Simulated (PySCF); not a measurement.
# CH₇BClNSi: core binding energies at several levels of theory

How much do the core binding energies of CH₇BClNSi (`NB(Cl)C[SiH3]`) depend on the level of theory, and what does each level cost?

Programs: PySCF 2.14.0, with density-fitted response routines of our own. Each step states its level of theory. These are calculated values for one molecule in the gas phase, unless marked as measured. Atoms count from 0, in the outputs and in this text.

### Step 1. The molecule as given

12 atoms, charge 0, multiplicity 1; geometry from: GFN2-xTB. The atoms were then displaced at random by about 0.01 Å, so the start is not that level's minimum.

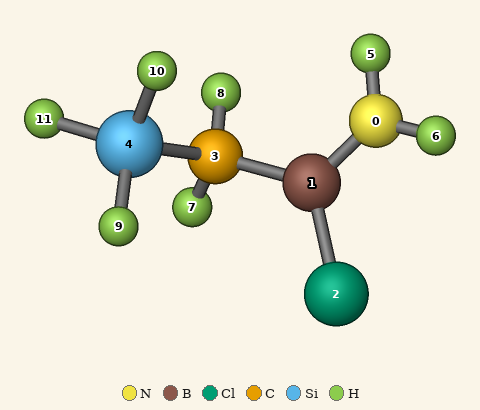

As it starts; nitrogen yellow, boron brown, chlorine teal, carbon amber, silicon blue, hydrogen green, atoms numbered.

### Step 2. Geometry optimisation at PBE0-D3(BJ)/def2-SVP

Job settings and geometry (Å):

```
{"job": {"xc": "PBE0", "basis": "def2-SVP", "d3": "d3bj", "grid": 1, "shake": 0.01, "kind": "geom"}, "charge": 0, "multiplicity": 1}
N     -1.993430     0.316600     0.397210
B     -1.020220    -0.544270     0.005390
Cl    -1.398070    -1.610200    -1.332200
C      0.441370    -0.557540     0.666860
Si     1.664440     0.470560    -0.332170
H     -1.913660     1.009960     1.138940
H     -2.906500     0.381960    -0.050570
H      0.817350    -1.568560     0.727150
H      0.374500    -0.164310     1.707450
H      1.801220    -0.036270    -1.673890
H      1.210040     1.870870    -0.347360
H      2.962640     0.402930     0.378320
```

Run with:

```console
$ OMP_NUM_THREADS=1 python probes_run.py task.json out
```

The driver reads the jobs from task.json and runs them one after another.

The program printed:

```text
step   0  E = -870.97606109  max force = 0.038695
step   1  E = -870.97949389  max force = 0.013594
step   2  E = -870.98026944  max force = 0.007891
step   3  E = -870.98102848  max force = 0.003685
step   4  E = -870.98112637  max force = 0.001799
step   5  E = -870.98120715  max force = 0.000882
step   6  E = -870.98122653  max force = 0.000590
step   7  E = -870.98123237  max force = 0.000208
optimisation converged
```

It took 38 s on 1 thread of Arm Neoverse V1, shared host; peak memory 0.47 GiB.

Relaxation path:

```tsv
step	energy from step 0 (eV)	largest force component (eV/Å)
0	0.0000	1.9898
1	-0.0934	0.6990
2	-0.1145	0.4058
3	-0.1352	0.1895
4	-0.1378	0.0925
5	-0.1400	0.0454
6	-0.1406	0.0303
7	-0.1407	0.0107
```

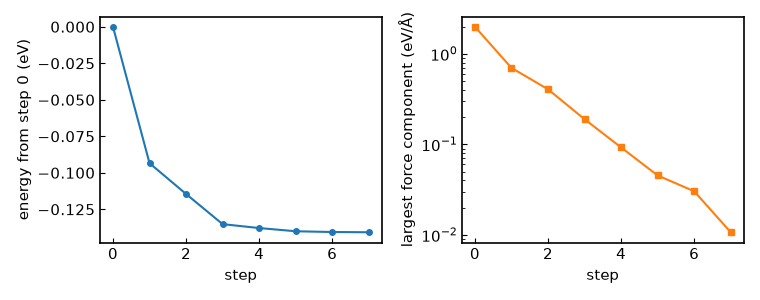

Energy and largest force along the relaxation.

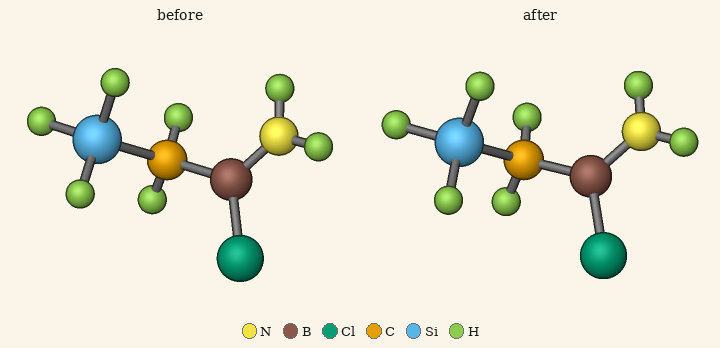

The geometry before (left) and after (right).

Distances of close pairs at the start and the end, largest changes first:

```tsv
bond	before (Å)	after (Å)	change (Å)
Si4–H9	1.441	1.493	+0.052
B1–C3	1.604	1.566	-0.038
B1–Cl2	1.752	1.788	+0.037
N0–B1	1.357	1.393	+0.036
Si4–H10	1.472	1.497	+0.024
C3–H7	1.080	1.102	+0.022
Si4–H11	1.481	1.496	+0.015
C3–H8	1.114	1.103	-0.012
```

The final coordinates are the input of the step that follows.

```tsv
at the end point	value
point group (found at 0.08 Å tolerance)	C1
rotational constants (GHz, main isotopes)	4.324, 1.746, 1.395
dipole moment (D)	2.75
```

### Step 3. X-ray photoelectron lines: SCAN, X2C

Job settings and geometry (Å):

```
{"job": {"kind": "xps"}, "charge": 0, "multiplicity": 1}
N     -2.002301     0.218711     0.686954
B     -1.003660    -0.580323     0.134289
Cl    -1.462535    -1.630379    -1.238785
C      0.486210    -0.563221     0.616309
Si     1.567838     0.485075    -0.521045
H     -1.832892     0.848104     1.459785
H     -2.951936     0.224660     0.339304
H      0.906969    -1.581871     0.606206
H      0.582911    -0.162022     1.639068
H      1.570520    -0.067020    -1.908300
H      1.052198     1.889328    -0.568516
H      2.976939     0.524890    -0.018896
```

With the program's defaults for keys left out, this is: delta-SCF UKS SCAN, pcX-2 on the ionised atom, pcseg-1 elsewhere, spin-free X2C.

The program printed:

```text
ground state, core basis on atom 0 (N), 144 functions
  cycle   1  E = -873.46068558  |g| = 5.53e-01
  cycle   2  E = -873.39792050  |g| = 7.46e-01
  cycle   3  E = -873.53306081  |g| = 1.02e-01
  cycle   4  E = -873.53565885  |g| = 3.26e-02
  cycle   5  E = -873.53591951  |g| = 1.07e-02
  cycle   6  E = -873.53594802  |g| = 3.54e-03
  cycle   7  E = -873.53595329  |g| = 1.14e-03
  cycle   8  E = -873.53595212  |g| = 3.68e-04
  E(ground) = -873.57702294 Eh
hole in N 1s of atom 0
  cycle   1  E = -857.93801790  |g| = 1.86e+00
  cycle   2  E = -857.31582251  |g| = 2.03e+00
  cycle   3  E = -858.56224455  |g| = 4.04e-01
  cycle   4  E = -858.59773268  |g| = 2.51e-01
  cycle   5  E = -858.63529194  |g| = 4.31e-02
  cycle   6  E = -858.63612079  |g| = 1.87e-02
  cycle   7  E = -858.63631659  |g| = 4.51e-03
  cycle   8  E = -858.63633041  |g| = 1.70e-03
  cycle   9  E = -858.63633041  |g| = 5.77e-04
  cycle  10  E = -858.63633202  |g| = 1.65e-04
  E(ion) = -858.67555148 Eh   <S^2> = 0.7637   hole on atom = 1.000   binding energy = 405.490 eV
ground state, core basis on atom 1 (B), 144 functions
  cycle   1  E = -873.51853288  |g| = 5.43e-02
  cycle   2  E = -873.51820932  |g| = 4.71e-02
  cycle   3  E = -873.51875272  |g| = 1.73e-02
  cycle   4  E = -873.51883418  |g| = 3.67e-03
  cycle   5  E = -873.51883882  |g| = 4.64e-04
  E(ground) = -873.56332393 Eh
hole in B 1s of atom 1
  cycle   1  E = -865.87058228  |g| = 1.18e+00
  cycle   2  E = -863.36476507  |g| = 2.12e+00
  cycle   3  E = -866.10755502  |g| = 5.04e-01
  cycle   4  E = -866.21766497  |g| = 3.65e-01
  cycle   5  E = -866.27568472  |g| = 1.40e-01
  cycle   6  E = -866.28575674  |g| = 2.76e-02
  cycle   7  E = -866.28620437  |g| = 1.37e-02
  cycle   8  E = -866.28634940  |g| = 7.35e-03
  cycle   9  E = -866.28642822  |g| = 4.53e-03
  cycle  10  E = -866.28647016  |g| = 2.15e-03
  cycle  11  E = -866.28647904  |g| = 8.86e-04
  cycle  12  E = -866.28647917  |g| = 3.15e-04
  E(ion) = -866.32871655 Eh   <S^2> = 0.8037   hole on atom = 1.000   binding energy = 196.864 eV
ground state, core basis on atom 2 (Cl), 155 functions
  cycle   1  E = -873.70835537  |g| = 4.86e-01
  cycle   2  E = -873.70853620  |g| = 4.65e-02
  cycle   3  E = -873.70853987  |g| = 3.23e-02
  cycle   4  E = -873.70865267  |g| = 7.71e-03
  cycle   5  E = -873.70866404  |g| = 2.32e-03
  cycle   6  E = -873.70866482  |g| = 3.02e-04
  E(ground) = -873.73499223 Eh
hole in Cl 1s of atom 2
  cycle   1  E = -768.52564268  |g| = 5.47e+00
  cycle   2  E = -769.10470510  |g| = 2.10e+00
  cycle   3  E = -769.55743264  |g| = 6.87e-01
  cycle   4  E = -769.70150896  |g| = 3.48e-01
  cycle   5  E = -769.75473384  |g| = 1.32e-01
  cycle   6  E = -769.76202033  |g| = 3.50e-02
  cycle   7  E = -769.76246211  |g| = 1.86e-02
  cycle   8  E = -769.76265079  |g| = 3.02e-03
  cycle   9  E = -769.76265467  |g| = 9.20e-04
  cycle  10  E = -769.76265583  |g| = 2.29e-04
  E(ion) = -769.79790925 Eh   <S^2> = 0.7520   hole on atom = 1.000   binding energy = 2828.272 eV
hole in Cl 2p of atom 2
  cycle   1  E = -865.66181846  |g| = 1.70e+00
  cycle   2  E = -865.73744122  |g| = 1.20e+00
  cycle   3  E = -866.07853160  |g| = 2.82e-01
  cycle   4  E = -866.10320398  |g| = 1.82e-01
  cycle   5  E = -866.11840366  |g| = 4.24e-02
  cycle   6  E = -866.11912984  |g| = 1.95e-02
  cycle   7  E = -866.11933507  |g| = 3.95e-03
  cycle   8  E = -866.11934166  |g| = 9.06e-04
  cycle   9  E = -866.11934333  |g| = 1.89e-04
  E(ion) = -866.15482582 Eh   <S^2> = 0.7516   hole on atom = 1.001   binding energy = 206.267 eV
  2p3/2 = 205.684 eV   2p1/2 = 207.338 eV
ground state, core basis on atom 3 (C), 144 functions
  cycle   1  E = -873.52305176  |g| = 5.80e-02
  cycle   2  E = -873.52304174  |g| = 1.96e-02
  cycle   3  E = -873.52303087  |g| = 2.03e-02
  cycle   4  E = -873.52314173  |g| = 3.39e-03
  cycle   5  E = -873.52314021  |g| = 5.97e-04
  cycle   6  E = -873.52314290  |g| = 1.13e-04
  E(ground) = -873.56600275 Eh
hole in C 1s of atom 3
  cycle   1  E = -862.29125099  |g| = 1.51e+00
  cycle   2  E = -861.58339466  |g| = 1.82e+00
  cycle   3  E = -862.80666107  |g| = 3.65e-01
  cycle   4  E = -862.84563395  |g| = 2.10e-01
  cycle   5  E = -862.86671492  |g| = 5.56e-02
  cycle   6  E = -862.86790365  |g| = 1.92e-02
  cycle   7  E = -862.86808804  |g| = 7.58e-03
  cycle   8  E = -862.86812103  |g| = 1.74e-03
  cycle   9  E = -862.86812393  |g| = 6.36e-04
  cycle  10  E = -862.86812515  |g| = 2.19e-04
  E(ion) = -862.90886716 Eh   <S^2> = 0.7666   hole on atom = 1.000   binding energy = 289.995 eV
ground state, core basis on atom 4 (Si), 155 functions
  cycle   1  E = -873.61694892  |g| = 2.87e-01
  cycle   2  E = -873.61700983  |g| = 3.66e-02
  cycle   3  E = -873.61698386  |g| = 2.80e-02
  cycle   4  E = -873.61711096  |g| = 8.33e-03
  cycle   5  E = -873.61713020  |g| = 1.29e-03
  cycle   6  E = -873.61712720  |g| = 2.21e-04
  E(ground) = -873.61841162 Eh
hole in Si 1s of atom 4
  cycle   1  E = -804.69835828  |g| = 4.35e+00
  cycle   2  E = -804.91017971  |g| = 2.07e+00
  cycle   3  E = -805.50438988  |g| = 6.48e-01
  cycle   4  E = -805.71912349  |g| = 2.56e-01
  cycle   5  E = -805.74850573  |g| = 1.14e-01
  cycle   6  E = -805.75445987  |g| = 3.10e-02
  cycle   7  E = -805.75484687  |g| = 1.23e-02
  cycle   8  E = -805.75492077  |g| = 5.39e-03
  cycle   9  E = -805.75493503  |g| = 1.29e-03
  cycle  10  E = -805.75493819  |g| = 3.34e-04
  E(ion) = -805.76384793 Eh   <S^2> = 0.7524   hole on atom = 1.000   binding energy = 1846.417 eV
hole in Si 2p of atom 4
  cycle   1  E = -869.35674795  |g| = 1.23e+00
  cycle   2  E = -869.29461656  |g| = 1.03e+00
  cycle   3  E = -869.65280417  |g| = 2.05e-01
  cycle   4  E = -869.67430819  |g| = 9.31e-02
  cycle   5  E = -869.67763325  |g| = 4.43e-02
  cycle   6  E = -869.67863106  |g| = 9.32e-03
  cycle   7  E = -869.67866944  |g| = 4.67e-03
  cycle   8  E = -869.67868115  |g| = 1.18e-03
  cycle   9  E = -869.67868060  |g| = 3.10e-04
  E(ion) = -869.69148815 Eh   <S^2> = 0.7523   hole on atom = 1.002   binding energy = 106.857 eV
  2p3/2 = 106.652 eV   2p1/2 = 107.275 eV
```

It took 40 s on 1 thread of Arm Neoverse V1, shared host; peak memory 0.52 GiB.

Binding energies by hole, beside the orbital energy of the ground state; the difference holds orbital relaxation and, for a density functional, its self-interaction error:

```tsv
hole	stands for	environment	ΔSCF (eV; 2p as the shell's mean)	−ε (eV)	⟨S²⟩
N1s on N0	N0	nitrogen bonded to B, 2 H	405.49	386.3	0.764
B1s on B1	B1	boron bonded to C, Cl, N	196.86	181.2	0.804
Cl1s on Cl2	Cl2	chlorine bonded to B	2828.27	2763.1	0.752
Cl2p on Cl2	Cl2	chlorine bonded to B	206.24	193.0	0.752
C1s on C3	C3	sp3 CH2 bonded to B and Si	290.00	273.3	0.767
Si1s on Si4	Si4	silicon bonded to C, 3 H	1846.42	1793.2	0.752
Si2p on Si4	Si4	silicon bonded to C, 3 H	106.86	96.0	0.752
```

With the spin-orbit splitting: Cl2 2p3/2 205.68, 2p1/2 207.34 eV; Si4 2p3/2 106.65, 2p1/2 107.27 eV. The table gives each 2p level as the mean over the whole 2p shell (two parts 2p3/2, one part 2p1/2), which differs a little from the single hole in the log.

### Step 4. Core holes by ΔSCF: B3LYP, X2C

Same as in step 3 but for these lines:

```diff
@@ -1,2 +1,2 @@
-{"job": {"kind": "xps"}, "charge": 0, "multiplicity": 1}
+{"job": {"kind": "xps", "xc": "B3LYP"}, "charge": 0, "multiplicity": 1}
 N     -2.002301     0.218711     0.686954
```

With the program's defaults for keys left out, this is: delta-SCF UKS B3LYP, pcX-2 on the ionised atom, pcseg-1 elsewhere, spin-free X2C.

The program printed:

```text
ground state, core basis on atom 0 (N), 144 functions
  cycle   1  E = -873.54239903  |g| = 4.95e-01
  cycle   2  E = -873.51307361  |g| = 6.20e-01
  cycle   3  E = -873.60028986  |g| = 7.44e-02
  cycle   4  E = -873.60154083  |g| = 2.67e-02
  cycle   5  E = -873.60171048  |g| = 6.55e-03
  cycle   6  E = -873.60172164  |g| = 1.84e-03
  cycle   7  E = -873.60172033  |g| = 3.75e-04
  E(ground) = -873.60130111 Eh
hole in N 1s of atom 0
  cycle   1  E = -858.01218286  |g| = 1.87e+00
  cycle   2  E = -857.58142853  |g| = 1.95e+00
  cycle   3  E = -858.66487592  |g| = 3.05e-01
  cycle   4  E = -858.68984321  |g| = 1.51e-01
  cycle   5  E = -858.70311159  |g| = 2.31e-02
  cycle   6  E = -858.70336871  |g| = 6.90e-03
  cycle   7  E = -858.70339289  |g| = 2.03e-03
  cycle   8  E = -858.70339609  |g| = 7.57e-04
  cycle   9  E = -858.70339738  |g| = 2.65e-04
  E(ion) = -858.70293113 Eh   <S^2> = 0.7580   hole on atom = 1.000   binding energy = 405.405 eV
ground state, core basis on atom 1 (B), 144 functions
  cycle   1  E = -873.58739481  |g| = 3.76e-02
  cycle   2  E = -873.58732170  |g| = 2.78e-02
  cycle   3  E = -873.58748737  |g| = 1.21e-02
  cycle   4  E = -873.58752530  |g| = 2.94e-03
  cycle   5  E = -873.58752661  |g| = 2.72e-04
  E(ground) = -873.58727773 Eh
hole in B 1s of atom 1
  cycle   1  E = -865.92428861  |g| = 1.18e+00
  cycle   2  E = -863.87928331  |g| = 2.05e+00
  cycle   3  E = -866.22650655  |g| = 4.13e-01
  cycle   4  E = -866.30919552  |g| = 2.73e-01
  cycle   5  E = -866.33817479  |g| = 1.16e-01
  cycle   6  E = -866.34565932  |g| = 4.38e-02
  cycle   7  E = -866.30766107  |g| = 4.30e-01
  cycle   8  E = -866.34489387  |g| = 1.63e-01
  cycle   9  E = -866.33760335  |g| = 2.46e-01
  cycle  10  E = -866.34431818  |g| = 2.93e-02
  cycle  11  E = -866.34461934  |g| = 1.88e-02
  cycle  12  E = -866.34539380  |g| = 8.48e-03
  cycle  13  E = -866.34739987  |g| = 8.55e-02
  cycle  14  E = -866.34444071  |g| = 2.14e-02
  cycle  15  E = -866.34492832  |g| = 1.03e-02
  cycle  16  E = -866.34458630  |g| = 1.57e-02
  cycle  17  E = -866.34487556  |g| = 7.24e-03
  cycle  18  E = -866.34455230  |g| = 1.32e-02
  cycle  19  E = -866.34454843  |g| = 1.16e-02
  cycle  20  E = -866.34470568  |g| = 7.21e-03
  cycle  21  E = -866.34457543  |g| = 8.56e-03
  cycle  22  E = -866.34458978  |g| = 7.21e-03
  cycle  23  E = -866.34618889  |g| = 4.71e-02
  cycle  24  E = -866.34561790  |g| = 2.66e-02
  cycle  25  E = -866.34649151  |g| = 1.03e-01
  cycle  26  E = -866.34460142  |g| = 3.87e-03
  cycle  27  E = -866.34483305  |g| = 5.34e-03
  cycle  28  E = -866.34460611  |g| = 3.86e-03
  cycle  29  E = -866.34487002  |g| = 5.45e-03
  cycle  30  E = -866.34459670  |g| = 5.79e-03
  cycle  31  E = -866.34458620  |g| = 5.96e-03
  cycle  32  E = -866.34459503  |g| = 5.81e-03
  cycle  33  E = -866.34462321  |g| = 5.07e-03
  cycle  34  E = -866.34457935  |g| = 5.77e-03
  cycle  35  E = -866.34457932  |g| = 5.49e-03
  cycle  36  E = -866.34459083  |g| = 5.23e-03
  cycle  37  E = -866.34459571  |g| = 4.76e-03
  cycle  38  E = -866.34459043  |g| = 1.16e-03
  cycle  39  E = -866.34458671  |g| = 8.78e-04
  cycle  40  E = -866.34458789  |g| = 7.73e-05
  E(ion) = -866.34429801 Eh   <S^2> = 0.7655   hole on atom = 1.000   binding energy = 197.092 eV
ground state, core basis on atom 2 (Cl), 155 functions
  cycle   1  E = -873.77406105  |g| = 2.64e-01
  cycle   2  E = -873.77420630  |g| = 4.13e-02
  cycle   3  E = -873.77423428  |g| = 2.49e-02
  cycle   4  E = -873.77434648  |g| = 7.00e-03
  cycle   5  E = -873.77435559  |g| = 1.67e-03
  cycle   6  E = -873.77435752  |g| = 2.04e-04
  E(ground) = -873.77409423 Eh
hole in Cl 1s of atom 2
  cycle   1  E = -768.68515460  |g| = 5.52e+00
  cycle   2  E = -769.35020015  |g| = 2.06e+00
  cycle   3  E = -769.80991967  |g| = 5.67e-01
  cycle   4  E = -769.89586510  |g| = 2.58e-01
  cycle   5  E = -769.92350173  |g| = 8.69e-02
  cycle   6  E = -769.92650946  |g| = 1.50e-02
  cycle   7  E = -769.92661669  |g| = 4.98e-03
  cycle   8  E = -769.92662991  |g| = 6.29e-04
  cycle   9  E = -769.92662942  |g| = 1.35e-04
  E(ion) = -769.92632922 Eh   <S^2> = 0.7511   hole on atom = 1.000   binding energy = 2825.842 eV
hole in Cl 2p of atom 2
  cycle   1  E = -865.75115912  |g| = 1.66e+00
  cycle   2  E = -865.90122478  |g| = 1.13e+00
  cycle   3  E = -866.19073754  |g| = 1.85e-01
  cycle   4  E = -866.19865329  |g| = 1.36e-01
  cycle   5  E = -866.20674639  |g| = 2.20e-02
  cycle   6  E = -866.20695213  |g| = 7.43e-03
  cycle   7  E = -866.20698222  |g| = 6.67e-04
  cycle   8  E = -866.20698207  |g| = 2.47e-04
  E(ion) = -866.20667237 Eh   <S^2> = 0.7518   hole on atom = 1.001   binding energy = 205.920 eV
  2p3/2 = 205.281 eV   2p1/2 = 206.931 eV
ground state, core basis on atom 3 (C), 144 functions
  cycle   1  E = -873.58980955  |g| = 4.22e-02
  cycle   2  E = -873.58980447  |g| = 1.53e-02
  cycle   3  E = -873.58982059  |g| = 1.31e-02
  cycle   4  E = -873.58986306  |g| = 1.66e-03
  cycle   5  E = -873.58986355  |g| = 3.62e-04
  E(ground) = -873.58942018 Eh
hole in C 1s of atom 3
  cycle   1  E = -862.36426775  |g| = 1.52e+00
  cycle   2  E = -861.81265200  |g| = 1.75e+00
  cycle   3  E = -862.89598800  |g| = 2.88e-01
  cycle   4  E = -862.92338430  |g| = 1.42e-01
  cycle   5  E = -862.93247547  |g| = 3.36e-02
  cycle   6  E = -862.93293018  |g| = 9.94e-03
  cycle   7  E = -862.93298547  |g| = 2.17e-03
  cycle   8  E = -862.93298912  |g| = 8.02e-04
  cycle   9  E = -862.93298930  |g| = 3.07e-04
  E(ion) = -862.93257272 Eh   <S^2> = 0.7594   hole on atom = 1.000   binding energy = 289.988 eV
ground state, core basis on atom 4 (Si), 155 functions
  cycle   1  E = -873.65648019  |g| = 1.64e-01
  cycle   2  E = -873.65657759  |g| = 3.48e-02
  cycle   3  E = -873.65662814  |g| = 1.86e-02
  cycle   4  E = -873.65667355  |g| = 4.20e-03
  cycle   5  E = -873.65668050  |g| = 6.06e-04
  cycle   6  E = -873.65668053  |g| = 9.60e-05
  E(ground) = -873.65641643 Eh
hole in Si 1s of atom 4
  cycle   1  E = -804.77380716  |g| = 4.39e+00
  cycle   2  E = -805.17193652  |g| = 1.97e+00
  cycle   3  E = -805.71301888  |g| = 5.20e-01
  cycle   4  E = -805.83124536  |g| = 1.91e-01
  cycle   5  E = -805.84959223  |g| = 6.46e-02
  cycle   6  E = -805.85150477  |g| = 1.17e-02
  cycle   7  E = -805.85155640  |g| = 5.33e-03
  cycle   8  E = -805.85157145  |g| = 1.02e-03
  cycle   9  E = -805.85157241  |g| = 2.57e-04
  E(ion) = -805.85130269 Eh   <S^2> = 0.7518   hole on atom = 1.000   binding energy = 1845.071 eV
hole in Si 2p of atom 4
  cycle   1  E = -869.40248793  |g| = 1.22e+00
  cycle   2  E = -869.44330157  |g| = 9.49e-01
  cycle   3  E = -869.71928020  |g| = 1.36e-01
  cycle   4  E = -869.72825382  |g| = 6.63e-02
  cycle   5  E = -869.73008526  |g| = 2.66e-02
  cycle   6  E = -869.73042543  |g| = 4.28e-03
  cycle   7  E = -869.73043468  |g| = 1.42e-03
  cycle   8  E = -869.73043621  |g| = 5.09e-04
  cycle   9  E = -869.73043631  |g| = 1.95e-04
  E(ion) = -869.73019125 Eh   <S^2> = 0.7524   hole on atom = 1.002   binding energy = 106.838 eV
  2p3/2 = 106.634 eV   2p1/2 = 107.253 eV
```

It took 60 s on 1 thread of Arm Neoverse V1, shared host; peak memory 0.64 GiB.

The holes in one table. −ε is the ground-state orbital energy:

```tsv
hole	stands for	environment	ΔSCF (eV; 2p as the shell's mean)	−ε (eV)	⟨S²⟩
N1s on N0	N0	nitrogen bonded to B, 2 H	405.41	390.1	0.758
B1s on B1	B1	boron bonded to C, Cl, N	197.09	184.8	0.765
Cl1s on Cl2	Cl2	chlorine bonded to B	2825.84	2771.5	0.751
Cl2p on Cl2	Cl2	chlorine bonded to B	205.83	195.7	0.752
C1s on C3	C3	sp3 CH2 bonded to B and Si	289.99	276.6	0.759
Si1s on Si4	Si4	silicon bonded to C, 3 H	1845.07	1802.8	0.752
Si2p on Si4	Si4	silicon bonded to C, 3 H	106.84	98.7	0.752
```

With the spin-orbit splitting: Cl2 2p3/2 205.28, 2p1/2 206.93 eV; Si4 2p3/2 106.63, 2p1/2 107.25 eV. The table gives each 2p level as the mean over the whole 2p shell (two parts 2p3/2, one part 2p1/2), which differs a little from the single hole in the log.

(Part 1 of 4 ends here.)
